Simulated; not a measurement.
**Minibands of MoSe2/WSe2 superlattices**

Wanted: band edges and complex bands along the stacking of MoSe2/WSe2. The crystals are MoSe2 3R layers and WSe2 3R layers, on a common net of side 3.3 Å (+0.0 % and +0.0 % against typed lattice constants near PBE's). Layer spacings come from each crystal relaxed along the normal on that net, and the joins take the mean spacing. The stacks are then relaxed. The first steps treat the bulk crystals alone.

Calculated with an electronic-structure code; PBE+D3(BJ) DFT, plane waves, PAW files, in the first sound run; inputs show where later runs differ.

The structure was built from a prototype and need not be the compound's stable phase.

### 1. Set-up

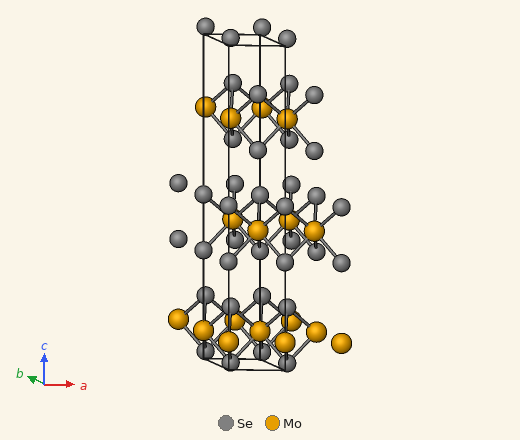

The cell as given, from a free direction (selenium grey, molybdenum orange). 2×2×1 cells are drawn. Bonds to atoms that aren't drawn are left out. Some periodic images of atoms are drawn too.

### 2. Relaxing along the normal, crystal MoSe2 3R layers

The crystal is held to the common net and relaxed along the normal.

Contents of input.yaml:

```yaml
crystal:
  lattice:
    - [3.3, 0.0, 0.0]
    - [-1.65, 2.8578838325, 0.0]
    - [0.0, 0.0, 19.4]
  atoms:
    - { symbol: Se, position: [0.3333333333, 0.6666666667, 0.0] }
    - { symbol: Mo, position: [0.0, 0.0, 0.0860824742] }
    - { symbol: Se, position: [0.3333333333, 0.6666666667, 0.1721649485] }
    - { symbol: Se, position: [0.0, 0.0, 0.3333333333] }
    - { symbol: Mo, position: [0.6666666667, 0.3333333333, 0.4194158076] }
    - { symbol: Se, position: [0.0, 0.0, 0.5054982818] }
    - { symbol: Se, position: [0.6666666667, 0.3333333333, 0.6666666667] }
    - { symbol: Mo, position: [0.3333333333, 0.6666666667, 0.7527491409] }
    - { symbol: Se, position: [0.6666666667, 0.3333333333, 0.8388316151] }
kpoints:
  mp_grid: { grid: [8, 8, 2] }
scf:
  occupations: { method: fixed }
  max_iter: 120
hamiltonian:
  xc: pbe
  dispersion: d3bj
output: {}
relax:
  f_tol: 0.01
  max_steps: 40
  cell: { fix: [a, b, angles] }
```

On the command line:

```
> dft run input.yaml --threads 8 --pin off --max-ram 20480MiB --backend cpu --events-out ev --progress --plain --runs-dir out
```

Numbers of over 12 decimals in the logs are rounded to 6 here.

Log:

```text
Engine: dft, aarch64-unknown-linux-gnu
Pseudopotentials: kind: paw
Pseudopotential: Se, paw, valence charge 16, recommended cutoff 420 eV (normal), Se.paw
Pseudopotential: Mo, paw, valence charge 14, recommended cutoff 420 eV (normal), Mo.paw
Functional definition: PBE
  parameter kappa = 0.804
  parameter beta = 0.066725
  exchange = pbe_x(kappa = kappa, mu = beta*pi^2/3)
  correlation = pbe_c(beta = beta)
Crystal: 9 atoms, lattice volume = 182.962 Å³
Basis set: ecut = 420 eV, 3653 PW (Γ), exchange–correlation on 48×48×270 points (8 copies of the dense FFT grid, shifted against one another)
Bands: 83, of which v1, the nominal top of the filled ones, is band 69 counted from 1 (68 counted from 0)
Symmetry: 18 space group operations
Space group: R3m (ITA 160), of the structure as read, at distance tolerance 5.7e-5 Å
k-points: 20 of 128 (time reversal used)
Non-local potential: Se, projectors of the file, l = 0: 2, l = 1: 2, l = 2: 3, l = 3: 1
Non-local potential: Mo, projectors of the file, l = 0: 3, l = 1: 2, l = 2: 2, l = 3: 1
PAW form: soft (Blöchl's): semilocal exchange-correlation on the pseudo side does not see the compensation charge
PAW one-centre angular grid: Se, 590 points (default); XC on 64 Gauss nodes
PAW one-centre angular grid: Mo, 590 points (default); XC on 64 Gauss nodes
Initial density: superposition of atomic densities (neutral atoms: chi_scale 0, normalization atom), corrected by the library's trained network
Initial wavefunctions: pseudopotential atomic-orbital guess
Functional: x = pbe(κ = 0.804, μ = 0.219515), c = pbe(β = 0.066725)
SCF iter   1: F=—  HF=-47692.711814 eV  |F-HF|=—  |Δ(HF+E_count)|=         —  Δρ=4.88e-3  dr2=1.84e-2  ethr=1.77e-3  ⟨swp⟩=4.8  Hψ=4763  notcnv=0  defer=195
preconditioner: auto → Resta (q_TF=auto, 2.603 Å⁻¹)  ε∞=6.9  [insulator: Δε(μ)=0.941 eV  Ē_g=8.309 eV  n_scr=70 (ndim 8)  ℏωp=20.2 eV  f_vac=0.041  ε∞_Penn≈6.9]
SCF iter   2: F=—  HF=-47692.724797 eV  |F-HF|=—  |Δ(HF+E_count)|=   1.30e-2  Δρ=2.80e-3  dr2=4.54e-3  ethr=1.34e-5  ⟨swp⟩=2.0  Hψ=2435  notcnv=0  defer=232
SCF iter   3: F=—  HF=-47692.729336 eV  |F-HF|=—  |Δ(HF+E_count)|=   4.54e-3  Δρ=1.40e-3  dr2=1.54e-3  ethr=3.29e-6  ⟨swp⟩=2.0  Hψ=2080  notcnv=0  defer=234
SCF iter   4: F=—  HF=-47692.730849 eV  |F-HF|=—  |Δ(HF+E_count)|=   1.51e-3  Δρ=9.78e-5  dr2=1.39e-5  ethr=1.11e-6  ⟨swp⟩=2.0  Hψ=2084  notcnv=0  defer=234
SCF iter   5: F=—  HF=-47692.730728 eV  |F-HF|=—  |Δ(HF+E_count)|=   1.20e-4  Δρ=4.04e-5  dr2=3.47e-6  ethr=1.01e-8  ⟨swp⟩=2.0  Hψ=2872  notcnv=0  defer=114
SCF iter   6: F=—  HF=-47692.730732 eV  |F-HF|=—  |Δ(HF+E_count)|=   3.07e-6  Δρ=1.41e-5  dr2=5.81e-7  ethr=2.52e-9  ⟨swp⟩=2.0  Hψ=2866  notcnv=0  defer=114
SCF iter   7: F=-47692.730732 eV  HF=-47692.730732 eV  |F-HF|=4.59e-8  |Δ(HF+E_count)|=   7.45e-7  Δρ=5.07e-6  dr2=8.51e-8  ethr=7.25e-11  ⟨swp⟩=4.0  Hψ=5782  notcnv=0
SCF 1 converged in 7 iterations: F = -47692.730732 eV  dr2 = 8.51e-8
  greatest PAW one-centre occupation: 1.000 electrons in one spin orbital (limit 2), on the Se atom at site 8 (counted from 0), in its partial waves of l = 2
relax step   1: F+E_penalty+E_count = -47692.73073235 eV  Δ(F+E_penalty+E_count) = +0.000e0 eV  max|allowed force component| = 3.263e-2 eV/Å  Δτ_max = 0.0000 Å  P = -1.455 GPa  Ω = 182.962 Å³  fix = [a, b, alpha, beta, gamma]  reactions: a -1.521, b -1.521 GPa  (7 SCF iters, dr2 threshold 1.00e-7 eV, accepted)
Crystal: 9 atoms, lattice volume = 175.980 Å³
Basis set: ecut = 420 eV, 3495 PW (Γ), exchange–correlation on 48×48×270 points (8 copies of the dense FFT grid, shifted against one another)
Initial density: handed on by an earlier stage of this run
Initial wavefunctions: those handed on with the density
iter 1 solved again at ethr=2.81e-5 eV; its pass at ethr=3.10e-3 eV (dr2=3.88e-2 eV) is discarded
SCF iter   1: F=—  HF=-47692.751013 eV  |F-HF|=—  |Δ(HF+E_count)|=         —  Δρ=4.94e-3  dr2=3.93e-2  ethr=2.81e-5  ⟨swp⟩=1.5  Hψ=7502  notcnv=0  defer=190
preconditioner: auto → Resta (q_TF=auto, 2.620 Å⁻¹)  ε∞=7.0  [insulator: Δε(μ)=0.733 eV  Ē_g=8.365 eV  n_scr=68 (ndim 8)  ℏωp=20.6 eV  f_vac=0.020  ε∞_Penn≈7.0]
SCF iter   2: F=—  HF=-47692.743284 eV  |F-HF|=—  |Δ(HF+E_count)|=   7.73e-3  Δρ=2.72e-3  dr2=1.13e-2  ethr=2.81e-5  ⟨swp⟩=2.1  Hψ=1783  notcnv=0  defer=231
SCF iter   3: F=—  HF=-47692.741843 eV  |F-HF|=—  |Δ(HF+E_count)|=   1.44e-3  Δρ=7.82e-4  dr2=2.11e-3  ethr=8.20e-6  ⟨swp⟩=3.4  Hψ=2745  notcnv=0  defer=235
SCF iter   4: F=—  HF=-47692.741674 eV  |F-HF|=—  |Δ(HF+E_count)|=   1.69e-4  Δρ=3.95e-4  dr2=3.79e-4  ethr=1.53e-6  ⟨swp⟩=2.5  Hψ=2903  notcnv=0  defer=234
SCF iter   5: F=—  HF=-47692.741672 eV  |F-HF|=—  |Δ(HF+E_count)|=   1.32e-6  Δρ=1.00e-4  dr2=3.92e-5  ethr=2.75e-7  ⟨swp⟩=2.0  Hψ=1951  notcnv=0  defer=123
SCF iter   6: F=—  HF=-47692.741676 eV  |F-HF|=—  |Δ(HF+E_count)|=   3.52e-6  Δρ=4.99e-5  dr2=1.08e-5  ethr=2.84e-8  ⟨swp⟩=2.0  Hψ=2845  notcnv=0  defer=123
SCF iter   7: F=-47692.741683 eV  HF=-47692.741682 eV  |F-HF|=4.96e-7  |Δ(HF+E_count)|=   6.47e-6  Δρ=1.59e-5  dr2=4.96e-7  ethr=6.52e-10  ⟨swp⟩=3.4  Hψ=6648  notcnv=0
SCF 2 converged in 7 iterations: F = -47692.741683 eV  dr2 = 4.96e-7
relax step   2: F+E_penalty+E_count = -47692.74168288 eV  Δ(F+E_penalty+E_count) = -1.095e-2 eV  max|allowed force component| = 4.281e-2 eV/Å  Δτ_max = 0.0604 Å  P = -0.459 GPa  Ω = 175.980 Å³  energy of the carried Pulay correction = +9.549e-4 eV  fix = [a, b, alpha, beta, gamma]  reactions: a -0.984, b -0.984 GPa  (7 SCF iters, dr2 threshold 9.00e-7 eV, accepted)
Crystal: 9 atoms, lattice volume = 179.024 Å³
Basis set: ecut = 420 eV, 3531 PW (Γ), exchange–correlation on 48×48×270 points (8 copies of the dense FFT grid, shifted against one another)
iter 1 solved again at ethr=9.50e-6 eV; its pass at ethr=3.10e-3 eV (dr2=1.31e-2 eV) is discarded
SCF iter   1: F=—  HF=-47692.748383 eV  |F-HF|=—  |Δ(HF+E_count)|=         —  Δρ=2.80e-3  dr2=1.24e-2  ethr=9.50e-6  ⟨swp⟩=2.0  Hψ=6989  notcnv=0  defer=232
preconditioner: auto → Resta (q_TF=auto, 2.612 Å⁻¹)  ε∞=7.0  [insulator: Δε(μ)=0.847 eV  Ē_g=8.360 eV  n_scr=68 (ndim 8)  ℏωp=20.4 eV  f_vac=0.033  ε∞_Penn≈7.0]
SCF iter   2: F=—  HF=-47692.745765 eV  |F-HF|=—  |Δ(HF+E_count)|=   2.62e-3  Δρ=1.50e-3  dr2=3.70e-3  ethr=8.98e-6  ⟨swp⟩=2.1  Hψ=1835  notcnv=0  defer=233
SCF iter   3: F=—  HF=-47692.745224 eV  |F-HF|=—  |Δ(HF+E_count)|=   5.41e-4  Δρ=2.86e-4  dr2=1.67e-4  ethr=2.68e-6  ⟨swp⟩=2.2  Hψ=2629  notcnv=0  defer=233
SCF iter   4: F=—  HF=-47692.745189 eV  |F-HF|=—  |Δ(HF+E_count)|=   3.51e-5  Δρ=1.84e-4  dr2=1.72e-4  ethr=1.21e-7  ⟨swp⟩=2.0  Hψ=2026  notcnv=0  defer=134
SCF iter   5: F=—  HF=-47692.745182 eV  |F-HF|=—  |Δ(HF+E_count)|=   7.03e-6  Δρ=5.20e-5  dr2=7.96e-6  ethr=1.21e-7  ⟨swp⟩=2.0  Hψ=1884  notcnv=0  defer=128
SCF iter   6: F=—  HF=-47692.745187 eV  |F-HF|=—  |Δ(HF+E_count)|=   4.50e-6  Δρ=2.68e-5  dr2=3.52e-6  ethr=5.77e-9  ⟨swp⟩=2.0  Hψ=2857  notcnv=0  defer=129
SCF iter   7: F=-47692.745187 eV  HF=-47692.745187 eV  |F-HF|=1.05e-7  |Δ(HF+E_count)|=   5.34e-7  Δρ=9.20e-6  dr2=1.59e-7  ethr=6.29e-10  ⟨swp⟩=2.1  Hψ=5984  notcnv=0
SCF 3 converged in 7 iterations: F = -47692.745187 eV  dr2 = 1.59e-7
relax step   3: F+E_penalty+E_count = -47692.74518727 eV  Δ(F+E_penalty+E_count) = -3.504e-3 eV  max|allowed force component| = 1.495e-1 eV/Å  Δτ_max = 0.0362 Å  P = -0.241 GPa  Ω = 179.024 Å³  energy of the carried Pulay correction = +5.341e-4 eV  fix = [a, b, alpha, beta, gamma]  reactions: a -0.806, b -0.806 GPa  (7 SCF iters, dr2 threshold 8.68e-7 eV, accepted)
[...]
relax step   4: F+E_penalty+E_count = -47692.74853184 eV  Δ(F+E_penalty+E_count) = -3.345e-3 eV  max|allowed force component| = 9.457e-3 eV/Å  Δτ_max = 0.0119 Å  P = -0.817 GPa  Ω = 178.639 Å³  energy of the carried Pulay correction = +5.869e-4 eV  fix = [a, b, alpha, beta, gamma]  reactions: a -1.171, b -1.171 GPa  (5 SCF iters, dr2 threshold 9.00e-7 eV, accepted)
[...]
relax step   5: F+E_penalty+E_count = -47692.74857682 eV  Δ(F+E_penalty+E_count) = -4.498e-5 eV  max|allowed force component| = 2.521e-4 eV/Å  Δτ_max = 0.0005 Å  P = -0.757 GPa  Ω = 178.522 Å³  energy of the carried Pulay correction = +6.029e-4 eV  fix = [a, b, alpha, beta, gamma]  reactions: a -1.135, b -1.135 GPa  (5 SCF iters, dr2 threshold 2.89e-8 eV, accepted)
Basis set: ecut = 420 eV, 3519 PW (Γ), exchange–correlation on 48×48×256 points (8 copies of the dense FFT grid, shifted against one another)
Initial wavefunctions: pseudopotential atomic-orbital guess (no wavefunctions were taken with the density)
iter 1 solved again at ethr=5.48e-8 eV; its pass at ethr=3.10e-3 eV (dr2=7.57e-5 eV) is discarded
SCF iter   1: F=—  HF=-47692.747958 eV  |F-HF|=—  |Δ(HF+E_count)|=         —  Δρ=4.33e-5  dr2=5.20e-7  ethr=5.48e-8  ⟨swp⟩=3.8  Hψ=9167  notcnv=0  defer=234
preconditioner: auto → Resta (q_TF=auto, 2.614 Å⁻¹)  ε∞=7.0  [insulator: Δε(μ)=0.819 eV  Ē_g=8.344 eV  n_scr=68 (ndim 8)  ℏωp=20.4 eV  f_vac=0.029  ε∞_Penn≈7.0]
SCF iter   2: F=—  HF=-47692.747931 eV  |F-HF|=—  |Δ(HF+E_count)|=   2.70e-5  Δρ=2.26e-5  dr2=1.40e-7  ethr=3.77e-10  ⟨swp⟩=2.0  Hψ=2789  notcnv=0  defer=131
SCF iter   3: F=—  HF=-47692.747931 eV  |F-HF|=—  |Δ(HF+E_count)|=   1.11e-7  Δρ=3.99e-6  dr2=6.99e-9  ethr=1.02e-10  ⟨swp⟩=2.0  Hψ=2877  notcnv=0  defer=132
SCF iter   4: F=—  HF=-47692.747931 eV  |F-HF|=—  |Δ(HF+E_count)|=   6.10e-9  Δρ=6.94e-7  dr2=1.18e-9  ethr=5.07e-12  ⟨swp⟩=2.0  Hψ=2917  notcnv=0  defer=132
SCF iter   5: F=—  HF=-47692.747931 eV  |F-HF|=—  |Δ(HF+E_count)|=   1.14e-9  Δρ=4.58e-7  dr2=7.36e-10  ethr=1.00e-12  ⟨swp⟩=2.0  Hψ=2029  notcnv=0  defer=132
SCF iter   6: F=—  HF=-47692.747931 eV  |F-HF|=—  |Δ(HF+E_count)|=  7.28e-11  Δρ=1.86e-7  dr2=1.34e-10  ethr=1.00e-12  ⟨swp⟩=2.0  Hψ=1844  notcnv=0  defer=132
SCF iter   7: F=-47692.747931 eV  HF=-47692.747931 eV  |F-HF|=0.00e0  |Δ(HF+E_count)|=  1.02e-10  Δρ=5.29e-8  dr2=7.09e-12  ethr=1.00e-12  ⟨swp⟩=4.0  Hψ=5533  notcnv=0
SCF 6 converged in 7 iterations: F = -47692.747931 eV  dr2 = 7.09e-12
relax step   6: F+E_penalty+E_count = -47692.74793125 eV  Δ(F+E_penalty+E_count) = +6.456e-4 eV  max|allowed force component| = 2.994e-4 eV/Å  Δτ_max = 0.0000 Å  P = -0.756 GPa  Ω = 178.522 Å³  fix = [a, b, alpha, beta, gamma]  reactions: a -1.134, b -1.134 GPa  stress off target by 4.09e-4 GPa on what of the cell is left free  SCF on the basis re-selected at this cell (its energy is not comparable with the rows above)  (7 SCF iters)
basis re-selected at this cell: Δ(F+E_penalty+E_count) = +6.456e-4 eV, ΔP = +0.001 GPa vs the last step (what re-selecting the basis moved, of the pressure what is left beyond the Pulay correction that the steps carried, after the strain that the cell walked since its last selection, with what the two solves' SCF thresholds leave and, on support functions, any second-order correction that the steps lacked; it is no measure of the basis error at this ecutwfc). The dense FFT grid was sized anew with the basis: this SCF ran on 24×24×128 points, the steps before it on 24×24×135, so part of this shift can come from that change (see relax.cell in the input reference). [rest of the remark cut]
SCF converged after 7 iterations
Free energy (F): -47692.747931 eV
Harris-Foulkes:  -47692.747931 eV  (|F-HF|=0.00e0)
Internal energy: -47692.747931 eV  (E = F + TS)
E sigma→0 (E₀):  -47692.747931 eV
Fermi energy:    12.861832 eV
--- Per-component energies (eV) ---
  E_band       = -2400.149742
  E_kinetic    = 2039.736044
  E_local      = -17139.736420  (includes V_loc(G=0)·N_el)
  E_nonlocal   = -3143.493154
  E_hartree    = 8122.029389
  E_xc         = -1179.339265
  E_vxc        = -1281.146416  (∫ρ·V_xc dr)
  E_paw        = -21072.491264  (= ΣΔE_a)
  E_vpaw       = 880.434999  (= ΣTr[D̂ρ^β])
  E_aug_tail   = -0.003395  (compensation charges beyond the density's cutoff)
  E_ewald      = -15315.157161
  E_disp       = -4.292705  (pairwise vdW)
  E_smearing   = -0.000000  (= −TS)
  E_closure    = 0.000000  (closes the sum)
  Σ components = -47692.747931   (vs F -47692.747931, Δ=0.00e0)
--- Forces (eV/Å), atoms counted from 1 ---
  atom   1  Se    -0.00000000    -0.00000000    -0.00020870
  atom   2  Mo     0.00000000    -0.00000000    -0.00009075
  atom   3  Se    -0.00000000    -0.00000000     0.00029932
  atom   4  Se    -0.00000000    -0.00000000    -0.00020870
  atom   5  Mo     0.00000000     0.00000000    -0.00009075
  atom   6  Se     0.00000000    -0.00000000     0.00029932
  atom   7  Se    -0.00000000    -0.00000000    -0.00020870
  atom   8  Mo     0.00000000    -0.00000000    -0.00009075
  atom   9  Se    -0.00000000    -0.00000000     0.00029932
  max |Σ_I F_I| component: 4.02e-7 eV/Å
--- Stress (GPa, compression-positive) ---
       -1.134421      -0.000000       0.000000
        0.000000      -1.134421       0.000000
        0.000000       0.000000       0.000409
  P = ⅓ Tr σ = -0.7561 GPa (-7.561 kbar)
--- Relaxed structure (5 steps of the walk, 5 accepted, 1 SCFs on fresh bases) ---
  F+E_penalty+E_count = -47692.74793125 eV   max|allowed force component| = 2.994e-4 eV/Å   (the final SCF, on the basis selected at the relaxed cell)
  cell:  # Å, volume = 178.5222 Å³
    - [3.300000, 0, 0]
    - [-1.650000, 2.857884, 0]
    - [0, 0, 18.929268]
  atoms:
    - { symbol: Se, position: [0.333333, 0.666667, -0.00183813] }
    - { symbol: Mo, position: [0, 0, 0.086043] }
    - { symbol: Se, position: [0.333333, 0.666667, 0.174043] }
    - { symbol: Se, position: [0, 0, 0.331495] }
    - { symbol: Mo, position: [0.666667, 0.333333, 0.419376] }
    - { symbol: Se, position: [0, 0, 0.507376] }
    - { symbol: Se, position: [0.666667, 0.333333, 0.664829] }
    - { symbol: Mo, position: [0.333333, 0.666667, 0.752709] }
    - { symbol: Se, position: [0.666667, 0.333333, 0.840709] }
```

It took 14 s on 8 threads of Arm Neoverse V2, shared host; peak memory 0.94 GiB; 1.7 min of CPU time.

The steps of the relaxation:

| step | energy less that of the first step (eV) | largest force component (eV/Å) | pressure (GPa) | volume (Å³) |
| --- | --- | --- | --- | --- |
| 1 | 0.0000 | 0.0326 | -1.46 | 182.96 |
| 2 | -0.0110 | 0.0428 | -0.46 | 175.98 |
| 3 | -0.0145 | 0.1495 | -0.24 | 179.02 |
| 4 | -0.0178 | 0.0095 | -0.82 | 178.64 |
| 5 | -0.0178 | 0.0003 | -0.76 | 178.52 |
| 6* | -0.0172 | 0.0003 | -0.76 | 178.52 |

Relaxation steps marked * repeat the geometry before them on a plane-wave basis chosen anew for their cell, so energy and pressure can jump there.

Forces are held to the 18 operations that the run works with; a distortion that breaks them can't arise in this run.

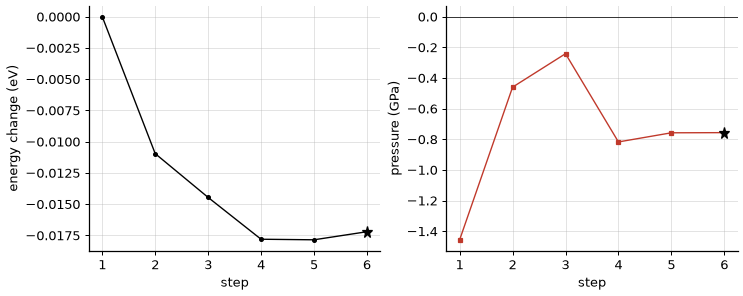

Energy and pressure along the relaxation. Stars mark steps on a basis chosen anew.

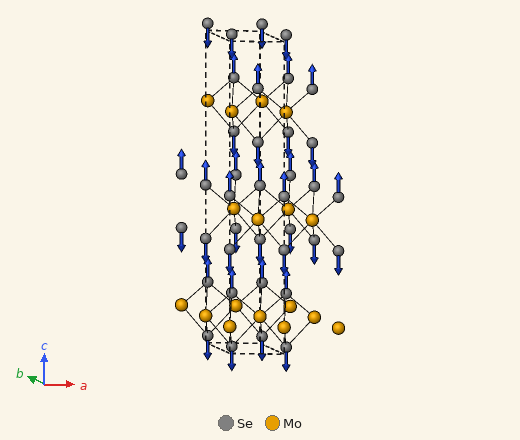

Displacements in the relaxation, exaggerated, measured against the changing cell; the longest in the cell stands for 0.04 Å. Bonds to atoms that aren't drawn are left out. 2×2×1 cells are drawn. Some periodic images of atoms are drawn too.

| conventional cell, symmetrised | before | after | change |
| --- | --- | --- | --- |
| a (Å) | 3.300 | 3.300 | +0.0 % |
| b (Å) | 3.300 | 3.300 | +0.0 % |
| c (Å) | 19.400 | 18.929 | -2.4 % |
| volume (Å³/atom) | 20.33 | 19.84 | -2.4 % |

The atoms that moved most (Å, as changes of fractional coordinates times the final cell):

| atom | dx | dy | dz | length |
| --- | --- | --- | --- | --- |
| Se9 | 0.000 | 0.000 | 0.036 | 0.036 |
| Se3 | 0.000 | 0.000 | 0.036 | 0.036 |
| Se6 | 0.000 | 0.000 | 0.036 | 0.036 |
| Se1 | 0.000 | 0.000 | -0.035 | 0.035 |
| Se7 | 0.000 | 0.000 | -0.035 | 0.035 |
| Se4 | 0.000 | 0.000 | -0.035 | 0.035 |

This step gave:

```
free energy  : -47692.7479 eV
Fermi energy : 12.86 eV
pressure     : -0.7561 GPa
```

The relaxation ends with a largest force component of 3.0e-4 eV/Å.

(Part 1 of 6 ends here.)

[Logs are printed without paths, hosts, clocks, repeated set-up lines and the standing remarks that a program may print on its own settings, such as how far it seeks lower states.]

[Hosts, paths, dates, database ids (printed as entryN), source tags and the programs' standing remarks are cut or masked in the printed files.]
